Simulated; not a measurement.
**ThSO: density, localisation and related maps**

```
CELL_PARAMETERS angstrom
3.89276 0.00000 0.00000
0.00000 3.89276 0.00000
0.00000 0.00000 6.64317
ATOMIC_POSITIONS crystal
Th 0.50000 0.00000 0.19983
Th 0.00000 0.50000 0.80017
O 0.00000 0.00000 0.00000
O 0.50000 0.50000 0.00000
S 0.50000 0.00000 0.62925
S 0.00000 0.50000 0.37075
```

Space group P4/nmm; a generated structure, not necessarily the stable one; built by placing these elements on a known structure type; changed on purpose from its base cell (shift of S5 along [0 0 1], its symmetry partners moved alike: -0.060 A in the relaxed cell; volume per atom at fixed shape 16.7780); not relaxed (largest force 0.7 eV/Å); computed pressure about 11 GPa in this cell.

The calculation used DFT PBE, scalar-relativistic, plane waves, PAW.

Core electrons are frozen (PAW), and the valence fields are smoothed inside the atomic spheres.

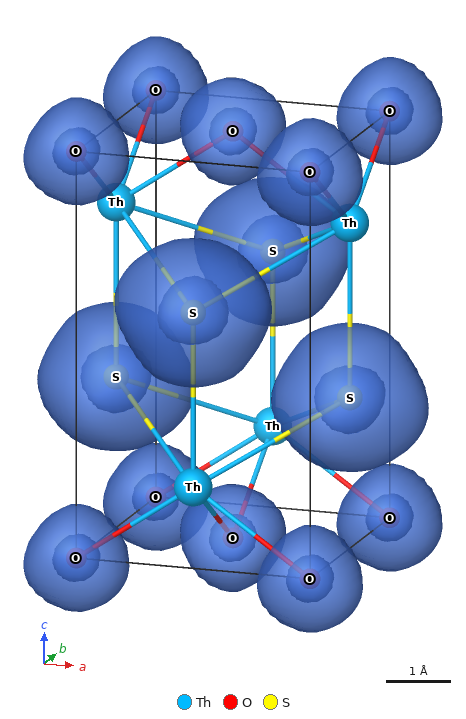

Figure 1. Isosurface of the ELF at 0.7 (blue), seen slightly off an axis. Only the valence region is drawn (cores and ρ < 0.01 e/Å³ removed). Sticks mark near contacts.

Q: Identify the bonds, lone pairs and shells in this picture.

A: The surface consists of two regions wrapped around O (the valence shell of each) and two regions wrapped around S (the valence shell of each), counted in one cell of 6 atoms. Regions shared between cells count once.


Th–O (2.36 Å): the ELF is about 0.35 at the midpoint (no localised pair shows between them). Th–S (2.85 Å): the ELF peaks at about 0.90 in the valence shell of S, 0.9 Å from its nucleus, and drops to about 0.30 between the two atoms; no shared electron pair shows on this line.

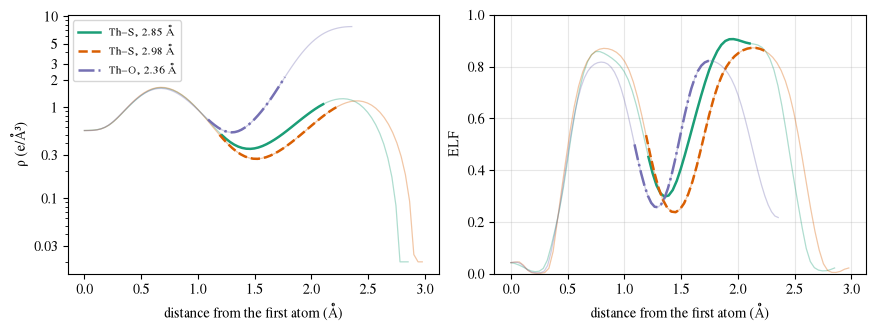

Figure 2. Valence charge density (pseudo) and electron localisation function along straight lines between neighbouring atoms. Thin, pale parts lie inside the atomic spheres.

Q: What can be read from the curves?

A: Th–S (2.85 Å): ρ is about 0.35 e/Å³ halfway; the ELF peaks at about 0.90 in the valence shell of S, 0.9 Å from its nucleus, and drops to about 0.30 between the two atoms; no shared electron pair shows on this line.
Th–S (2.98 Å): ρ is about 0.27 e/Å³ halfway; the ELF peaks at about 0.85 in the valence shell of S, 0.9 Å from its nucleus, and drops to about 0.25 between the two atoms (no localised pair shows between them).
Th–O (2.36 Å): ρ is about 0.6 e/Å³ halfway, with its minimum of 0.53 e/Å³ about 1.3 Å from Th; the ELF is about 0.35 at the midpoint; no shared electron pair shows on this line.

Q: Metal or insulator at this level of theory?

A: It is gapped, with a Kohn–Sham gap of 0.86 eV on the k-point mesh, an upper bound to the gap of this method.

Cost: the PBE single point behind this (6 atoms in its input) took 3.3 s of wall time on 4 threads of Arm Neoverse V1, with a peak memory of 0.48 GiB. The command was `dft run input.yaml --threads 4 --pin off --max-ram 10240MiB --backend cpu --events-out ev --progress --plain --runs-dir out`. The host was shared with other jobs. The program was a development build.
